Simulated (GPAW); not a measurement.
# SnTe (puckered monolayer (GeS type)): G0W0 with GPAW, start to end, part 2 of 2

Aim: the G0W0 gap of SnTe (puckered monolayer (GeS type)) on LDA, step by step.

GPAW 26.7.0; LDA and many-body steps on it, plane waves. Known limits of the many-body steps: not at the basis limit; no spin-orbit coupling.

So far. Step 4 (Bands along the symmetry lines): The gap is 0.643 eV, −0.060 eV from the run before at this level. Step 5 (Empty states on the mesh, 6×6×1 mesh, 447 bands): On this mesh the gap is 1.089 eV. The earlier step found 0.703 eV, so this mesh misses an edge.

## (6) Screening and self-energy, 6×6×1 mesh, 203 bands, screening to 48 eV

Now the one-shot GW correction: screening in the RPA, then the self-energy of the levels asked for.

This step: G0W0 on LDA, plane waves, PAW.

run.py

```python
import json
import numpy as np
from gpaw.mpi import world
from gpaw.response.g0w0 import G0W0

gw = G0W0('full.gpw',
    filename='gw',
    kpts=[0, 6, 8],
    bands=(18, 22),
    ecut=48,
    nbands=203,
    truncation='2D',
    integrate_gamma='sphere',
    q0_correction=True,
    frequencies={'type': 'nonlinear', 'domega0': 0.15, 'omega2': 15.0},
    eta=0.1,
    nblocksmax=True)
gw.calculate()
res = {mode: {k: v for k, v in r.items() if k != 'sigma_eskwn'}
       for mode, r in gw.all_results.items()}

if world.rank == 0:
    with open('result.json', 'w') as f:
        json.dump(res, f, default=lambda x: x.tolist())
```

Launch:

```console
$ mpirun -n 16 gpaw python run.py
```

Numbers of over 12 decimals in the logs are rounded to 6 here.

Output:

```text
Using integrator: PointIntegrator
NonLinearFrequencyDescriptor(from 0.000 to 64.950 eV, 156 points)
Nonperiodic BCs:  [False False  True]
Using integrator: PointIntegrator
NonLinearFrequencyDescriptor(from 0.000 to 64.950 eV, 156 points)
Nonperiodic BCs:  [False False  True]
Applying analytical 2D correction to W:
    Evaluating Gamma point contribution to W on a 17x17x1 grid
  ___  _ _ _
 |   || | | |
 | | || | | |
 |__ ||_____|
 |___|

BZ k-points: Symmetries present (total): 2

  [... matrices ...]
36 k-points: 6 x 6 x 1 Monkhorst-Pack grid + [1/12,1/12,0.000000]
16 k-points in the irreducible part of the Brillouin zone
       k-points in crystal coordinates                weights
   0:     0.00000000    0.00000000    0.00000000          1/36
   1:     0.00000000    0.16666667    0.00000000          2/36
   2:     0.00000000    0.33333333    0.00000000          2/36
   3:     0.00000000    0.50000000    0.00000000          1/36
   4:     0.16666667    0.00000000    0.00000000          2/36
   5:     0.16666667    0.16666667    0.00000000          4/36
   6:     0.16666667    0.33333333    0.00000000          4/36
   7:     0.16666667    0.50000000    0.00000000          2/36
   8:     0.33333333    0.00000000    0.00000000          2/36
   9:     0.33333333    0.16666667    0.00000000          4/36
          ...
  15:     0.50000000    0.50000000    0.00000000          1/36

Distributing spins, k-points and bands (1 x 3 x 4) over 2 processes
Number of blocks: 8

Quasi particle states:
k-points (IBZ indices): [0, 6, 8]
Band range: (18, 22)
  [... matrices ...]
Computational parameters:
Plane wave cut-off: 48 eV
Number of bands: 203
Coulomb cutoff: 2D
Broadening: 0.1 eV

fxc modes: GW
Kernel: RPA
Using full-frequency real axis integration
Summing all q:

Calculating screened Coulomb potential
2D Coulomb truncation
NonLinearFrequencyDescriptor(from 0.000 to 64.950 eV, 156 points)
Removing empty qpoint cache files...

Calculating chi0 body with:
    Ground state adapter containing:
    Number of spins: 1
    Number of kpoints: 36
    Number of irreducible kpoints: 16
    Number of completely occupied states: 20
    Number of partially occupied states: 20
    Occupied states memory: 12.3046875 M / cpu

    Linear response parametrization:
    q_c: [1.3877787807814457e-17, 1.3877787807814457e-17, 0.0]
    Number of frequency points: 156
    Planewave cutoff: 48.0
    Number of bands: 203
    Number of planewaves: 219
    Broadening (eta): 0.1
    comm.size: 16
    kncomm.size: 2
    blockcomm.size: 8

    Memory estimate of potentially large arrays:
        chi0_wGG: 14.270622 M / cpu
Integrating chi0 body.

Symmetries of q_c:
    Direct symmetries (Uq -> q): 2
    Indirect symmetries (TUq -> q): 2
In total 4 allowed symmetries.

  [... matrices ...]
16 groups of equivalent kpoints. 55.555556% reduction.

Integral kind: spectral function
Integrating chi0 head and wings.

Symmetries of q_c:
    Direct symmetries (Uq -> q): 2
    Indirect symmetries (TUq -> q): 2
In total 4 allowed symmetries.

  [... matrices ...]
16 groups of equivalent kpoints. 55.555556% reduction.

Integral kind: spectral function wings

Calculating chi0 body with:
    Ground state adapter containing:
    Number of spins: 1
    Number of kpoints: 36
    Number of irreducible kpoints: 16
    Number of completely occupied states: 20
    Number of partially occupied states: 20
[... the further q-points ...]

Results:
f:      Occupation numbers
eps:     KS-eigenvalues [eV]
vxc:     KS vxc [eV]
exx:     Exact exchange [eV]
sigma:   Self-energies [eV]
dsigma:  Self-energy derivatives
Z:       Renormalization factors
qp:      QP-energies [eV]

k-point 0 (0): (0.000, 0.000, 0.000)                GW
band       f     eps     vxc     exx   sigma  dsigma       Z      qp
                                                                   GW
  18   1.000  -1.628 -13.501 -15.271   1.927  -0.469   0.681  -1.521
  19   1.000  -0.742 -13.440 -14.837   1.494  -0.436   0.696  -0.675
  20   0.000   1.753 -10.353  -6.512  -3.024  -0.433   0.698   2.323
  21   0.000   3.185  -9.342  -5.345  -3.561  -0.398   0.715   3.498

k-point 1 (6): (0.167, 0.333, 0.000)                GW
band       f     eps     vxc     exx   sigma  dsigma       Z      qp
                                                                   GW
  18   1.000  -0.834 -13.157 -13.579   0.732  -0.431   0.699  -0.617
  19   1.000   0.091 -14.503 -14.820   0.749  -0.409   0.710   0.398
  20   0.000   1.397 -12.435  -8.921  -2.607  -0.403   0.713   2.043
  21   0.000   1.880 -10.037  -6.224  -3.037  -0.428   0.700   2.424

k-point 2 (8): (0.333, 0.000, 0.000)                GW
band       f     eps     vxc     exx   sigma  dsigma       Z      qp
                                                                   GW
  18   1.000  -0.845 -13.315 -13.989   0.940  -0.444   0.692  -0.661
  19   1.000   0.307 -14.356 -14.052   0.262  -0.394   0.717   0.713
  20   0.000   1.611 -12.593  -9.145  -2.549  -0.400   0.714   2.253
  21   0.000   1.656 -10.018  -6.231  -2.998  -0.401   0.714   2.220
```

Elapsed: 2.6 min, on 16 MPI ranks of AMD EPYC 7R43, shared host; peak memory 6.6 GiB.

Numbers from this step:

| Item | Value |
| --- | --- |
| G0W0 gap on the points computed | 1.330 eV |
| least direct G0W0 gap on the computed points | 1.506 eV |
| Z at the valence top | 0.7172 |
| Z at the conduction bottom | 0.7129 |
| starting gap on the mesh | 1.089 eV |
| k of the valence top | 0.3333, 0, 0 |
| k of the conduction bottom | 0.1667, 0.3333, 0 |

The gap on the mesh goes from 1.09 eV to 1.33 eV, a correction of +0.24 eV. The start differs from the 0.70 eV found before because the two sample other k points.

Limits: finite bands, cutoff and mesh; no spin-orbit coupling. v1 is the top filled band, c1 the lowest empty one. Levels before and after the correction, in eV, zero at the valence-band top of each column:

```
           conduction bottom  valence top
Kohn-Sham               1.09         0.00
     G0W0               1.33         0.00
```

```csv
,level,energy (eV)
Kohn-Sham,(0.167 0.333 0) v2,-1.141
Kohn-Sham,(0.167 0.333 0) v1,-0.216
Kohn-Sham,(0.167 0.333 0) c1,1.089
Kohn-Sham,(0.167 0.333 0) c2,1.573
Kohn-Sham,(0.333 0 0) v2,-1.153
Kohn-Sham,(0.333 0 0) v1,0.000
Kohn-Sham,(0.333 0 0) c1,1.303
Kohn-Sham,(0.333 0 0) c2,1.349
G0W0,(0.167 0.333 0) v2,-1.330
G0W0,(0.167 0.333 0) v1,-0.315
G0W0,(0.167 0.333 0) c1,1.330
G0W0,(0.167 0.333 0) c2,1.710
G0W0,(0.333 0 0) v2,-1.374
G0W0,(0.333 0 0) v1,0.000
G0W0,(0.333 0 0) c1,1.540
G0W0,(0.333 0 0) c2,1.506
```

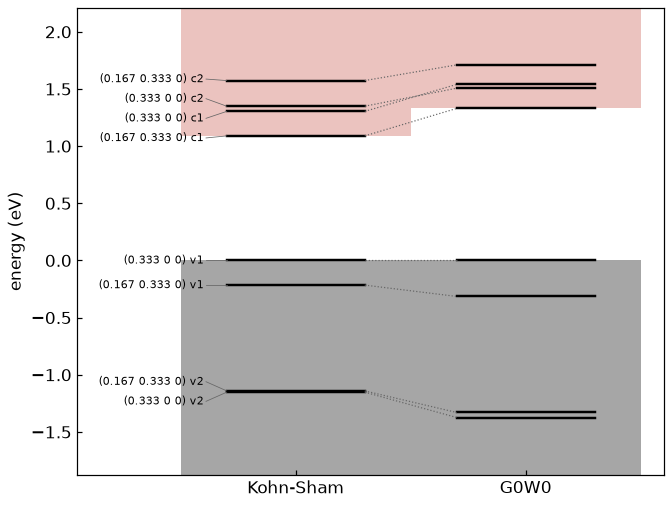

Levels before and after the correction. Shaded: valence and conduction bands.

## (7) Where the time went

Times are wall times on 16 MPI ranks of AMD EPYC 7R43, shared host, good to a factor of about two.

```
                          step     time  share  memory (GiB)
                    relaxation  2.7 min   29 %           5.4
                  ground state     13 s    2 %           3.4
bands along the symmetry lines     14 s    3 %           3.2
      empty states on the mesh  3.4 min   37 %            37
     screening and self-energy  2.6 min   28 %           6.6
```

## (8) What came out

```json
{"LDA gap": "0.64 eV, indirect (only 39 meV under the direct gap)", "G0W0 gap on the mesh": "1.33 eV", "G0W0 gap over the zone (rigid shift)": "0.88 eV", "GW settings": "6×6×1 mesh, 203 bands, screening to 48 eV, full frequency, Hilbert transform", "known limits": "not at the basis limit; no spin-orbit coupling"}
```

G0W0 moves the gap on the mesh from 1.09 eV to 1.33 eV (+0.24 eV), with Z of 0.72 and 0.71 at the edges. The mesh misses the band edges by 0.45 eV in all; a rigid shift gives 0.88 eV for the zone. Only 3 of the mesh's irreducible points were corrected, so a valley elsewhere could overtake. Against experiment, by G0W0@LDA: the gap of 0.88 eV lies −0.79 eV from the measured 1.67 eV (electronic, 1.8 K, on graphene on 6H-SiC(0001), 2021). The computed sheet is free-standing; a substrate or cover screens it further and lowers both gap and binding, while the exciton line moves little. The calculation has static nuclei and no excitons; a measured gap holds zero-point and thermal motion, which mostly lowers it. With atoms this heavy the missing spin-orbit coupling can matter too. Bands and cutoff are finite, so the gap is not at the basis limit. The miss can reach some tenths of an eV and take either sign; the mesh is an error of its own. These stock PAW sets were not made for GW; the filled d or f shell of Te lies in the frozen core, which bears on start and correction. In the G0W0 run levels were corrected at 3 k points alone, so a gap called «on the mesh» is the least over those, and an edge elsewhere would be missed. A denser mesh or path gives a starting gap of 0.64 eV: the GW mesh misses a band edge, so its gaps are not the fundamental one.

[Paths, hosts, dates, memory and timing lines, banners, echoed tables and standing remarks are left out of the program output.]

[Logs are printed without paths, hosts, clocks, repeated set-up lines and the standing remarks that a program may print on its own settings, such as how far it seeks lower states.]

[Runs of the session that timed out or met a known fault of the program may be left out.]

[Hosts, paths, dates, database ids (printed as entryN), source tags and the programs' standing remarks are cut or masked in the printed files.]
